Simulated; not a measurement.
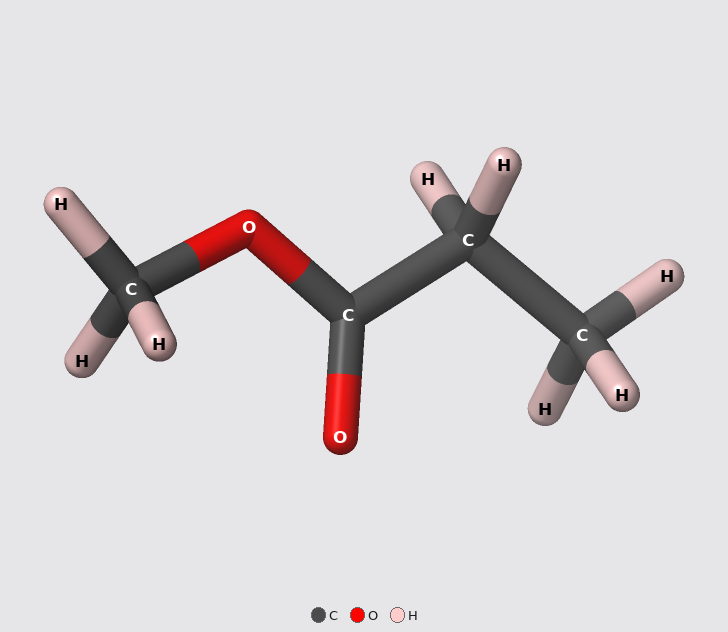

The structure as it stands in the input.

Input file:

```yaml
crystal:
  periodic: [false, false, false]
  atoms:
    - {symbol: C, position_ang: [-0.071813, -2.283325, -0.173333]}
    - {symbol: C, position_ang: [0.695054, -0.989301, -0.002259]}
    - {symbol: C, position_ang: [-0.194435, 0.222609, 0.005118]}
    - {symbol: O, position_ang: [-1.391665, 0.213978, -0.094807]}
    - {symbol: O, position_ang: [0.524296, 1.346463, 0.141518]}
    - {symbol: C, position_ang: [-0.231498, 2.552047, 0.162803]}
    - {symbol: H, position_ang: [-0.625728, -2.289091, -1.113089]}
    - {symbol: H, position_ang: [0.610359, -3.135278, -0.170114]}
    - {symbol: H, position_ang: [-0.796124, -2.418472, 0.631003]}
    - {symbol: H, position_ang: [1.434489, -0.848863, -0.796924]}
    - {symbol: H, position_ang: [1.267444, -0.979711, 0.930848]}
    - {symbol: H, position_ang: [0.492222, 3.355630, 0.280656]}
    - {symbol: H, position_ang: [-0.788227, 2.674264, -0.767504]}
    - {symbol: H, position_ang: [-0.937274, 2.549849, 0.994785]}
basis:
  gaussian: {orbitals: def2-SVP}
hamiltonian: {xc: {name: r2SCAN}}
md: {timestep: 0.5 fs, n_steps: 20, ensemble: nve, temperature: 1500, initial_velocities: maxwell_boltzmann, seed: 113}
```

Command:

```sh
dft run in.yaml --threads 2 --pin off --events-out ev --progress --plain --max-ram 32768MiB --backend cpu
```

Result (its end):

```
mean field -8361.15447406 eV, -307.2667595275 hartree, gradient 1.8e-5 eV, S^2 0.000000; 1 other end points of the search recorded, 0 dependent functions left out
the calculation of the forces begins
reference -8361.15448464 eV, -307.2667599166 hartree; 24, 24 occupied and 100, 100 virtual orbitals, 1382 factors
md step    20: t =    10.00 fs  T =   925.6 K  F+E_penalty+E_count = -8361.15447406 eV  E_kin = 1.435648 eV  conserved = -8359.71882653 eV  (30 SCF iters)
Total energy: -8361.15448464 eV, -307.2667599166 hartree
Atom 0 at     0.029761    -2.438500    -0.189520 Å, force    -1.419943     3.733627     0.864429 eV/Å
Atom 1 at     0.634280    -1.014065     0.035453 Å, force    -1.444333    -0.032030    -1.694607 eV/Å
Atom 2 at    -0.236203     0.221102     0.025584 Å, force    -2.062795     0.432413     0.878420 eV/Å
Atom 3 at    -1.438772     0.284862    -0.134266 Å, force    -0.036155    -0.856289    -0.057286 eV/Å
Atom 4 at     0.455715     1.353813     0.136650 Å, force     2.609595    -0.664779     1.123723 eV/Å
Atom 5 at    -0.147281     2.629490     0.199491 Å, force     0.598422    -1.372011    -2.652386 eV/Å
Atom 6 at    -0.510141    -2.525133    -1.127936 Å, force    -0.245479    -0.004419    -0.256295 eV/Å
Atom 7 at     0.832428    -3.077892    -0.143490 Å, force     2.047039    -2.136421     0.040899 eV/Å
Atom 8 at    -0.630871    -2.578152     0.667605 Å, force    -0.369066    -0.560995     0.010321 eV/Å
Atom 9 at     1.181140    -0.661617    -0.807306 Å, force     1.156763    -0.323851    -1.790585 eV/Å
Atom 10 at     1.440820    -1.001531     0.715068 Å, force     0.791271     0.153451     1.848296 eV/Å
Atom 11 at     0.662394     3.328597     0.092147 Å, force     0.499669     0.590419     0.062469 eV/Å
Atom 12 at    -0.756872     2.618975    -0.692631 Å, force    -0.861053     0.872088    -0.380771 eV/Å
Atom 13 at    -0.717501     2.802605     1.052269 Å, force    -1.263936     0.168797     2.003374 eV/Å
Dipole moment:     0.424286     0.093321     0.044468 e Å
```

The calculation finished and met its thresholds.

Time and hardware: the calculation behind this (14 atoms in its input) needed 99 s of wall time on 2 threads (processor not recorded). The program was a development build.
